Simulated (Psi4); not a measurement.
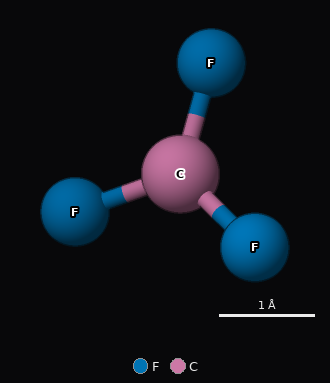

*The input geometry (ball-and-stick view, seen at a tilt).*

Molecular dynamics, with input and output: CF3 (charge +1) (part 1 of 2)

System: CF3, charge +1, SMILES F[C+](F)F.
Method: r2SCAN/6-311G**, RKS (Psi4 1.11).

The geometry comes from this level: PBE0-D4/def2-TZVP.

## Input (cf3_ase.py)
```python
import numpy as np
from ase.calculators.psi4 import Psi4
from ase.io import read
from ase import units
from ase.md.velocitydistribution import MaxwellBoltzmannDistribution, Stationary
from ase.md.verlet import VelocityVerlet

mol = read('cf3.xyz')
calc = Psi4(atoms=mol, method='r2scan', basis='6-311G**', memory='1600MB', num_threads=1, charge=1, multiplicity=1, label='cf3')
mol.calc = calc

MaxwellBoltzmannDistribution(mol, temperature_K=600.0, rng=np.random.default_rng(503))
Stationary(mol)
dyn = VelocityVerlet(mol, 1.0 * units.fs)
def show():
    ep, ek = mol.get_potential_energy(), mol.get_kinetic_energy()
    print(f'step {dyn.nsteps:3d}  Epot {ep:14.6f}  Ekin {ek:9.6f}  Etot {ep + ek:14.6f} eV  T {mol.get_temperature():7.1f} K')
dyn.attach(show)
dyn.run(40)
```

## File cf3.xyz
```
4
CF3
F      0.698600    -0.114600     1.005400
C      0.000000     0.000000     0.000000
F     -0.609500    -0.973400    -0.439400
F     -0.089000     1.088000    -0.566000
```

Launch command:
```bash
python cf3_ase.py
```

## The program's output
```
gradient() will perform analytic gradient computation.

   => Loading Basis Set <=

    Name: 6-311G**
    Role: ORBITAL
    Keyword: BASIS

         ---------------------------------------------------------
                                   SCF
                              RKS Reference
                        1 Threads,   1525 MiB Core
         ---------------------------------------------------------

  ==> Geometry <==

    Molecular point group: c1
    Full point group: C1

    Geometry (in Angstrom), charge = 1, multiplicity = 1:

       Center              X                  Y                   Z               Mass
    ------------   -----------------  -----------------  -----------------  -----------------
         F            0.789302413887    -0.226479769505     0.994729189548    18.998403162730
         C            0.018287483320    -0.044701144930     0.031107860860    12.000000000000
         F           -0.842357333753    -0.791899122724    -0.477583885403    18.998403162730
         F            0.041503959610     1.046613567247    -0.536794025520    18.998403162730

  Running in c1 symmetry.

  Rotational constants: A =      0.43909  B =      0.34192  C =      0.19223 [cm^-1]
  Rotational constants: A =  13163.55573  B =  10250.39839  C =   5763.02222 [MHz]
  Nuclear repulsion =  129.066768751587517

  Charge       = 1
  Multiplicity = 1
  Electrons    = 32
  Nalpha       = 16
  Nbeta        = 16

  ==> Algorithm <==

  SCF Algorithm Type is DF.
  DIIS enabled.
  MOM disabled.
  Fractional occupation disabled.
  Guess Type is SAD.
  Energy threshold   = 1.00e-08
  Density threshold  = 1.00e-08
  Integral threshold = 1.00e-12

  ==> Primary Basis <==

  Basis Set: 6-311G**
    Blend: 6-311G**
    Number of shells: 32
    Number of basis functions: 72
    Number of Cartesian functions: 76
    Spherical Harmonics?: true
    Max angular momentum: 2

  ==> DFT Potential <==

   => LibXC <=

    Version 7.1.2

   => Composite Functional: R2SCAN <=

    r2SCAN Meta-GGA XC Functional  (0.1021/acs.jpclett.0c02405)

    Deriv               =              1
    GGA                 =           TRUE
    Meta                =           TRUE

    Exchange Hybrid     =          FALSE
    MP2 Hybrid          =          FALSE

   => Exchange Functionals <=

    1.0000   XC_MGGA_X_R2SCAN

   => Correlation Functionals <=

    1.0000   XC_MGGA_C_R2SCAN

   => LibXC Density Thresholds  <==

    XC_MGGA_C_R2SCAN:  1.00E-15
    XC_MGGA_X_R2SCAN:  1.00E-11

   => Molecular Quadrature <=

    Radial Scheme          =       TREUTLER
    Pruning Scheme         =           NONE
    Nuclear Scheme         =       TREUTLER

    Blocking Scheme        =         OCTREE
    BS radius alpha        =              1
    Pruning alpha          =              1
    Radial Points          =             75
    Spherical Points       =            302
    Total Points           =          86938
    Total Blocks           =            704
    Max Points             =            256
    Max Functions          =             72
    Weights Tolerance      =       1.00E-15

   => Loading Basis Set <=

    Name: (6-311G** AUX)
    Role: JKFIT
    Keyword: DF_BASIS_SCF

  ==> Integral Setup <==

  DFHelper Memory: AOs need 0.014 GiB; user supplied 0.754 GiB.
  SCF_SUBTYPE=INCORE selected. In-core MEM_DF algorithm will be used.
  Using in-core AOs.

  ==> MemDFJK: Density-Fitted J/K Matrices <==

    J tasked:                   Yes
    K tasked:                    No
    wK tasked:                   No
    Memory [MiB]:               772
    Algorithm:                 Core
    Schwarz Cutoff:           1E-12
    Mask sparsity (%):       2.1991
    Fitting Condition:        1E-10

   => Auxiliary Basis Set <=

  Basis Set: (6-311G** AUX)
    Blend: CC-PVTZ-JKFIT
    Number of shells: 100
    Number of basis functions: 316
    Number of Cartesian functions: 384
    Spherical Harmonics?: true
    Max angular momentum: 4

  Cached 100.0% of DFT collocation blocks in 0.364 [GiB].

  Minimum eigenvalue in the overlap matrix is 1.9847565319E-02.
  Reciprocal condition number of the overlap matrix is 5.0125530270E-03.
    Using symmetric orthogonalization.

  ==> Pre-Iterations <==

  SCF Guess: Superposition of Atomic Densities via on-the-fly atomic UHF (no occupation information).

   -------------------------
    Irrep   Nso     Nmo
   -------------------------
     A         72      72
   -------------------------
    Total      72      72
   -------------------------

  ==> Iterations <==

                           Total Energy        Delta E     RMS |[F,P]|

   @DF-RKS iter SAD:  -337.64840087047406   -3.37648e+02   0.00000e+00
   @DF-RKS iter   1:  -337.13893794085448    5.09463e-01   5.31767e-03 ADIIS/DIIS
   @DF-RKS iter   2:  -337.03865232704982    1.00286e-01   9.55999e-03 ADIIS/DIIS
   @DF-RKS iter   3:  -337.18248854193365   -1.43836e-01   2.56606e-04 ADIIS/DIIS
   @DF-RKS iter   4:  -337.18242562979219    6.29121e-05   3.23237e-04 ADIIS/DIIS
   @DF-RKS iter   5:  -337.18258795061428   -1.62321e-04   6.42557e-05 DIIS
   @DF-RKS iter   6:  -337.18259378697184   -5.83636e-06   8.60985e-06 DIIS
   @DF-RKS iter   7:  -337.18259392187639   -1.34905e-07   1.80018e-06 DIIS
   @DF-RKS iter   8:  -337.18259392331868   -1.44229e-09   1.51227e-06 DIIS
   @DF-RKS iter   9:  -337.18259392696825   -3.64957e-09   4.07884e-08 DIIS
   @DF-RKS iter  10:  -337.18259392697144   -3.18323e-12   4.54973e-09 DIIS
  Energy and wave function converged.

  ==> Post-Iterations <==

   Electrons on quadrature grid:
      Ntotal   =   31.9999946848 ; deviation = -5.315e-06

    Orbital Energies [Eh]
    ---------------------

    Doubly Occupied:

       1A    -24.925514     2A    -24.914257     3A    -24.905063
       4A    -10.703099     5A     -1.697159     6A     -1.619043
       7A     -1.593424     8A     -1.017250     9A     -0.952033
      10A     -0.939134    11A     -0.907477    12A     -0.801547
      13A     -0.787372    14A     -0.784925    15A     -0.773089
      16A     -0.731795

    Virtual:

      17A     -0.426808    18A     -0.277227    19A     -0.091846
      20A     -0.012293    21A      0.086481    22A      0.090025
      23A      0.120846    24A      0.125773    25A      0.582926
      26A      0.595581    27A      0.615949    28A      0.629519
      29A      0.660780    30A      0.742557    31A      0.811494
      32A      0.862190    33A      0.876050    34A      0.939147
      35A      0.946431    36A      1.135705    37A      1.242583
      38A      1.316170    39A      1.380405    40A      1.469598
      41A      1.527046    42A      2.058455    43A      2.672717
      44A      2.715612    45A      3.330447    46A      3.353204
      47A      3.360197    48A      3.364993    49A      3.368474
      50A      3.385421    51A      3.420549    52A      3.608085
      53A      3.731949    54A      3.808010    55A      3.856640
      56A      3.989845    57A      4.053027    58A      4.418903
      59A      4.492965    60A      5.687075    61A      5.698356
      62A      5.750651    63A      5.786748    64A      5.814821
      65A      5.833067    66A      5.974139    67A      6.458858
      68A      6.568451    69A     23.214058    70A     66.392123
      71A     66.446782    72A     66.467994

    Final Occupation by Irrep:
              A
    DOCC [    16 ]
    NA   [    16 ]
    NB   [    16 ]

  @DF-RKS Final Energy:  -337.18259392697144

   => Energetics <=

    Nuclear Repulsion Energy =            129.0667687515875173
    One-Electron Energy =                -712.9306382324245988
    Two-Electron Energy =                 283.0139707048668356
    DFT Exchange-Correlation Energy =     -36.3326951510011540
    Empirical Dispersion Energy =           0.0000000000000000
    VV10 Nonlocal Energy =                  0.0000000000000000
    Total Energy =                       -337.1825939269714354

Computation Completed

Properties will be evaluated at   0.000000,   0.000000,   0.000000 [a0]

Properties computed using the SCF density matrix

 Multipole Moments:

 ------------------------------------------------------------------------------------
     Multipole            Electronic (a.u.)      Nuclear  (a.u.)        Total (a.u.)
 ------------------------------------------------------------------------------------

 L = 1.  Multiply by 2.5417464519 to convert [e a0] to [Debye]
 Dipole X            :          0.0399079            0.0108966            0.0508045
 Dipole Y            :         -0.0788491           -0.0266353           -0.1054844
 Dipole Z            :          0.0709205            0.0185357            0.0894562
 Magnitude           :                                                    0.1473447

 ------------------------------------------------------------------------------------

	total time  =          4 seconds =       0.07 minutes

         ------------------------------------------------------------
                                   SCF GRAD
         ------------------------------------------------------------

  ==> Geometry <==

    Molecular point group: c1
    Full point group: C1

    Geometry (in Angstrom), charge = 1, multiplicity = 1:

       Center              X                  Y                   Z               Mass
    ------------   -----------------  -----------------  -----------------  -----------------
         F            0.789302413887    -0.226479769505     0.994729189548    18.998403162730
         C            0.018287483320    -0.044701144930     0.031107860860    12.000000000000
         F           -0.842357333753    -0.791899122724    -0.477583885403    18.998403162730
         F            0.041503959610     1.046613567247    -0.536794025520    18.998403162730

  Nuclear repulsion =  129.066768751587517

  ==> Basis Set <==

  Basis Set: 6-311G**
    Blend: 6-311G**
    Number of shells: 32
    Number of basis functions: 72
    Number of Cartesian functions: 76
    Spherical Harmonics?: true
    Max angular momentum: 2

  ==> DFJKGrad: Density-Fitted SCF Gradients <==

    Gradient:                    1
    J tasked:                  Yes
    K tasked:                   No
    wK tasked:                  No
    Integrals threads:           1
    Memory [MiB]:             1144
    Schwarz Cutoff:          1E-12
    Fitting Condition:       1E-10

   => Auxiliary Basis Set <=

  Basis Set: (6-311G** AUX)
    Blend: CC-PVTZ-JKFIT
    Number of shells: 100
    Number of basis functions: 316
    Number of Cartesian functions: 384
    Spherical Harmonics?: true
    Max angular momentum: 4

  ==> DFT Potential <==

   => LibXC <=

    Version 7.1.2

   => Composite Functional: R2SCAN <=

    r2SCAN Meta-GGA XC Functional  (0.1021/acs.jpclett.0c02405)

    Deriv               =              1
    GGA                 =           TRUE
    Meta                =           TRUE

    Exchange Hybrid     =          FALSE
    MP2 Hybrid          =          FALSE

   => Exchange Functionals <=

    1.0000   XC_MGGA_X_R2SCAN

   => Correlation Functionals <=

    1.0000   XC_MGGA_C_R2SCAN

   => LibXC Density Thresholds  <==

    XC_MGGA_C_R2SCAN:  1.00E-15
    XC_MGGA_X_R2SCAN:  1.00E-11

   => Molecular Quadrature <=

    Radial Scheme          =       TREUTLER
    Pruning Scheme         =           NONE
    Nuclear Scheme         =       TREUTLER

    Blocking Scheme        =         OCTREE
    BS radius alpha        =              1
    Pruning alpha          =              1
    Radial Points          =             75
    Spherical Points       =            302
    Total Points           =          86938
    Total Blocks           =            704
    Max Points             =            256
    Max Functions          =             72
    Weights Tolerance      =       1.00E-15

  -Total Gradient:
     Atom            X                  Y                   Z
    ------   -----------------  -----------------  -----------------
       1        0.021804757078     0.017217102382     0.016871403351
       2        0.011092510503    -0.015837299902     0.013380400500
       3       -0.017482600949     0.023827980605    -0.029857403717
       4       -0.015422418961    -0.025439223748    -0.000218422913

	total time  =          1 seconds =       0.02 minutes
```

## Trajectory as extended XYZ (Å, eV, eV/Å), 41 frames, from step=0 to step=40
```
4
Properties=species:S:1:pos:R:3:forces:R:3 step=0 energy=-9175.44993
F     0.6986   -0.1146    1.0054    0.2582  -0.0453   0.3732
C     0.0000    0.0000    0.0000    0.0004  -0.0011  -0.0001
F    -0.6095   -0.9734   -0.4394   -0.2267  -0.3578  -0.1648
F    -0.0890    1.0880   -0.5660   -0.0351   0.4133  -0.2164
4
Properties=species:S:1:pos:R:3:forces:R:3 step=1 energy=-9175.44627
F     0.6955   -0.1231    0.9993    0.3377   0.0650   0.5017
C    -0.0061    0.0016   -0.0016    0.1975   0.3011  -0.0573
F    -0.6100   -0.9759   -0.4317   -0.4281  -0.3477  -0.3761
F    -0.0816    1.0979   -0.5665   -0.1129  -0.0255  -0.0743
4
Properties=species:S:1:pos:R:3:forces:R:3 step=2 energy=-9175.43437
F     0.6926   -0.1315    0.9934    0.4062   0.1763   0.6100
C    -0.0120    0.0035   -0.0033    0.3911   0.5587  -0.1010
F    -0.6107   -0.9785   -0.4242   -0.6087  -0.3089  -0.5727
F    -0.0742    1.1078   -0.5671   -0.1926  -0.4339   0.0589
4
Properties=species:S:1:pos:R:3:forces:R:3 step=3 energy=-9175.41552
F     0.6899   -0.1398    0.9878    0.4642   0.2935   0.6957
C    -0.0176    0.0058   -0.0050    0.5697   0.7381  -0.1276
F    -0.6118   -0.9813   -0.4170   -0.7627  -0.2366  -0.7493
F    -0.0669    1.1175   -0.5677   -0.2734  -0.8038   0.1778
4
Properties=species:S:1:pos:R:3:forces:R:3 step=4 energy=-9175.39151
F     0.6875   -0.1480    0.9826    0.5110   0.4158   0.7577
C    -0.0228    0.0087   -0.0068    0.7230   0.8155  -0.1362
F    -0.6132   -0.9843   -0.4102   -0.8813  -0.1194  -0.9001
F    -0.0598    1.1267   -0.5681   -0.3530  -1.1215   0.2765
4
Properties=species:S:1:pos:R:3:forces:R:3 step=5 energy=-9175.36420
F     0.6852   -0.1559    0.9778    0.5468   0.5415   0.7961
C    -0.0274    0.0123   -0.0088    0.8432   0.7798  -0.1268
F    -0.6151   -0.9872   -0.4038   -0.9595   0.0484  -1.0217
F    -0.0528    1.1354   -0.5684   -0.4287  -1.3794   0.3518
4
Properties=species:S:1:pos:R:3:forces:R:3 step=6 energy=-9175.33512
F     0.6833   -0.1636    0.9734    0.5720   0.6679   0.8120
C    -0.0312    0.0164   -0.0108    0.9264   0.6329  -0.1004
F    -0.6174   -0.9902   -0.3980   -0.9964   0.2649  -1.1138
F    -0.0461    1.1435   -0.5686   -0.4984  -1.5754   0.4030
4
Properties=species:S:1:pos:R:3:forces:R:3 step=7 energy=-9175.30543
F     0.6817   -0.1710    0.9693    0.5881   0.7920   0.8081
C    -0.0344    0.0211   -0.0130    0.9726   0.3887  -0.0580
F    -0.6203   -0.9930   -0.3927   -0.9955   0.5209  -1.1785
F    -0.0396    1.1507   -0.5685   -0.5600  -1.7112   0.4307
```

The Psi4 run behind this (4 atoms in its input) took 3 min of wall time on one thread of Intel Xeon Platinum 8488C (Sapphire Rapids). The host was shared with other jobs.
